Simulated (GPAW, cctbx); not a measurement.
# How far are the atoms of BaHf3 from free atoms?

Aim: compute the bonding part of the density of BaHf3, find which reflections carry it, and see how it biases an ordinary refinement.

The cell comes from substitution in a known structure type and wasn't matched to any measured phase. All numbers below are calculated.

## 1. Relax the structure

The density hangs on the geometry, so cell and atoms are relaxed first, with the symmetry held. The cutoff is set higher than for the density because stress converges slowly with plane waves.

Settings: GPAW 26.7.0, PBE, 570 eV, 4×3×3 k-points (along the axes of the calculation cell), Fermi–Dirac width 0.1 eV, BFGS to 0.03 eV/Å.

```text
cell
1.0
     0.000000000    0.000000000    5.267000000
     7.007000000    0.000000000    0.000000000
    -3.503500000    6.068240004    0.000000000
Hf Ba
6 2
Direct
0.250000000 0.854800000 0.145200000
0.750000000 0.145200000 0.290400000
0.250000000 0.290400000 0.145200000
0.750000000 0.145200000 0.854800000
0.250000000 0.854800000 0.709600000
0.750000000 0.709600000 0.854800000
0.750000000 0.666666667 0.333333333
0.250000000 0.333333333 0.666666667
```

```console
$ OMP_NUM_THREADS=1 mpirun -n 4 gpaw python run.py > gpaw.log
```

```text
BFGS:    0      -44.023466        0.288658
BFGS:    1      -44.024734        0.276042
BFGS:    2      -44.038448        0.050848
BFGS:    3      -44.038734        0.045212
BFGS:    4      -44.039727        0.010858
cell  5.3376 7.0193 7.0193  120.00 90.00 90.00
volume 227.755 A^3, largest force 0.003 eV/A, largest stress 0.06 GPa
```

After 4 steps the volume has changed by +1.7 % and the energy by -0.016 eV; the largest stress left is 0.06 GPa. It took 98 s on 4 cores of Intel(R) Xeon(R) Platinum 8375C CPU @ 2.90GHz (Ice Lake) (shared host), peak memory 1.2 GiB.

Relaxed structure: P6_3/mmc (no. 194), a = 7.0193 Å, b = 7.0193 Å, c = 5.3376 Å, α = 90.00°, β = 90.00°, γ = 120.00°.

```csv
atom,mult.,x,y,z
Hf1,6,0.8557,0.1443,1/4
Ba1,2,2/3,1/3,3/4
```

## 2. The all-electron density

X-rays see the whole electron density, so the PAW density is rebuilt with its core regions. Subtracting spherical free atoms from the same code cancels the cores and leaves the deformation density Δρ, the part due to bonding.

Settings: PBE, 450 eV, 5×4×4 k-points (along the axes of the calculation cell), Fermi–Dirac width 0.1 eV; primitive cell of 8 atoms.

```console
$ OMP_NUM_THREADS=1 mpirun -n 4 gpaw python run.py > gpaw.log
```

```text
|iter:   1|       0s |  -44.863185 | +0.25 |       |
|iter:   2|       2s |  -44.954641 | -0.96 | -1.22 |
|iter:   3|       3s |  -45.514108 | -0.74 | -1.25 |
...
|iter:  11|      17s |  -43.854930c| -6.52 | -4.61c|
|iter:  12|      19s |  -43.854934c| -7.11 | -5.06c|
|iter:  13|      20s |  -43.854934c| -7.50c| -5.64c|
```

```text
grid (54, 70, 70)  electrons 544.000  moved by bonding 2.022 e
deformation density beyond 0.5 A of the nuclei: max 0.085, min -0.095 e/A^3
atom        x       y       z   Voronoi charge  moment
Hf1    0.2500  0.8557  0.1443      0.059       0.00
Hf2    0.7500  0.1443  0.2885      0.059       0.00
Hf3    0.2500  0.2885  0.1443      0.059       0.00
Hf4    0.7500  0.1443  0.8557      0.059       0.00
Hf5    0.2500  0.8557  0.7115      0.059       0.00
Hf6    0.7500  0.7115  0.8557      0.059       0.00
Ba7    0.7500  0.6667  0.3333     -0.178       0.00
Ba8    0.2500  0.3333  0.6667     -0.178       0.00
mean inner potential of superposed free atoms 23.428 V
total magnetic moment 0.000 muB
```

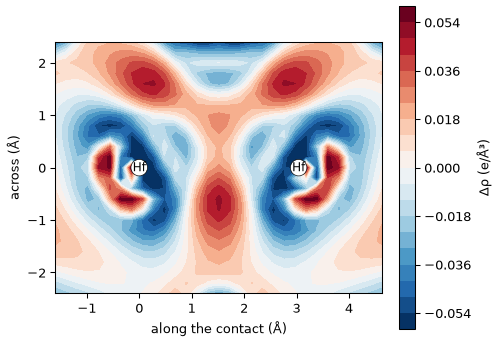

Deformation density in a plane through the shortest contact of the Hf atom at the origin; red gains electrons, blue loses them.

Ba gains most (-0.18 e) and Hf loses most (+0.06 e), which isn't the order of electronegativity: valence and coordination count too, and Voronoi cells cut space at the midplane whatever the atoms' sizes. Along the shortest contact from the Hf atom at the map's origin, Hf–Hf at 3.04 Å, Δρ is +0.03 e/Å³ at the midpoint: little piles up between the atoms. Point values carry grid noise of about 0.01 e/Å³. The run needed 13 iterations, 32 s.

## 3. From the density to structure factors

The Fourier components of Δρ, added to those of the free atoms, give the static X-ray structure factors; the Mott–Bethe relation turns them into the Fourier components V of the potential that fast electrons feel.

```text
static structure factors of the conventional cell: F in electrons, V (Mott-Bethe) in volts
   h  k  l      d  |F| table  |F| free   |F| DFT   change   |V| free  |V| DFT  change %
   1  0  0  6.0789    84.691    84.579    84.731    0.152     1.845    1.732     -6.1
   1  0  1  4.0109     5.947     6.025     6.373    0.348     1.305    1.192     -8.6
   1  1  0  3.5096    10.191    10.140     9.952   -0.188     0.855    0.808     -5.5
   2  0  0  3.0394   219.612   219.543   219.414   -0.130     6.124    6.148      0.4
   0  0  2  2.6688   461.141   460.810   459.992   -0.818    11.925   12.042      1.0
   2  0  1  2.6412   374.920   374.643   373.809   -0.834     9.683    9.800      1.2
   1  0  2  2.4437    76.009    75.830    75.619   -0.211     1.350    1.375      1.9
   2  1  0  2.2976    96.900    96.832    96.901    0.069     2.514    2.507     -0.3
   1  1  2  2.1244    11.685    11.430    11.328   -0.102     0.430    0.421     -2.2
   2  1  1  2.1104    79.210    78.844    78.724   -0.120     1.092    1.103      1.0
   3  0  0  2.0263    50.579    50.219    50.364    0.145     0.402    0.390     -3.0
   2  0  2  2.0054   198.428   198.109   198.145    0.036     4.401    4.398     -0.1
   3  0  1  1.8944   177.200   176.779   176.539   -0.241     3.536    3.553      0.5
   2  2  0  1.7548   335.368   334.811   335.286    0.475     6.966    6.937     -0.4
```

The largest X-ray change is -0.83 e on 201, 0.2 % of |F|. For electrons V goes as (Z − F)/g², and among components above 0.1 V the largest relative change is this: |V| of 101 moves by -8.6 % (1.30 to 1.19 V) against +5.8 % in |F|. The last three rows still change by up to 0.47 e; the table stops while the angles are still low. The tabulated Hartree–Fock atoms differ from the free DFT atoms by up to 0.56 e, so the choice of reference atom matters too.

## 4. The functional ladder

The same geometry is run with other functionals, to see whether the bonding signal is larger than the spread between approximations. Free atoms are LDA for LDA and PBE otherwise. Any other changed setting is in the row's label.

```csv
run,ΔF 201 (e),ΔF 002 (e),ΔF 101 (e),q(Ba) (e),moved (e),time
PBE,-0.834,-0.818,+0.348,-0.178,2.022,32 s
LDA,-0.782,-0.759,+0.335,-0.166,1.887,30 s
revPBE,-0.839,-0.824,+0.355,-0.182,2.093,31 s
```

At the base's settings ΔF(201) spans -0.839 to -0.782 e, a spread of 7 % of the PBE value; over the three listed reflections the spread is at most 8 %, so sign and size hold across the functionals. Times are from shared hosts.

## 5. What a spherical-atom refinement makes of it

Routine crystallography fits spherical atoms. To see the bias, intensities are simulated from tabulated atoms plus the DFT change ΔF, so that bonding alone can misfit (7300 reflections of the full sphere, merged to the counts below, to 0.5 Å, 1.5 % proportional noise plus counting noise, assumed isotropic U as listed, Δρ smeared by the mean U) and refined with cctbx over different ranges.

```csv
range,data,R1,GooF,U Hf1 (true 0.007),U Ba1 (true 0.0078),largest shift (Å),"Δρ max, min (e/Å³)"
all data,398,0.0035,0.94,0.0070,0.0078,0.0000,"0.47, -0.51"
"low resolution, d > 0.84",98,0.0030,0.97,0.0069,0.0078,0.0000,"0.21, -0.21"
"high order, d < 0.75",267,0.0039,0.91,0.0070,0.0078,0.0001,"0.33, -0.32"
"occupancies free, d > 0.7",157,0.0031,0.99,0.0070,0.0078,0.0000,"0.26, -0.29"
```

With all data GooF is 0.94, so at this noise the bonding hardly shows; the top residual peak lies 1.58 Å from Hf and 1.58 Å from Hf, between them. No U is off by more than 3 s.u. at low resolution. With Hf1 held at 1 and the scale free, the other occupancies refine to Ba1 1.000(0.001), within three s.u. of full.

## 6. Answer

Bonding moves 2.02 e in the primitive cell of BaHf3 and changes the structure factors of the conventional cell in the table above by at most 0.83 e (201, 0.2 %), and among reflections above 2 % of the strongest by up to 1.9 % (110). The shortest bond, Hf–Hf, has Δρ = +0.03 e/Å³ at its midpoint. At the base's settings ΔF(201) spans -0.839 to -0.782 e, a spread of 7 % of the PBE value; over the three listed reflections the spread is at most 8 %, so sign and size hold across the functionals. With all data GooF is 0.94, so at this noise the bonding hardly shows. Limits: static density, frozen cores, no spin–orbit coupling.

[Outputs are excerpts: Python notices, other lines and further rows are left out; steps that failed or that the build refused (PBEsol, TPSS) are not shown.]

[Logs are printed without paths, hosts, clocks, repeated set-up lines and the standing remarks that a program may print on its own settings, such as how far it seeks lower states.]
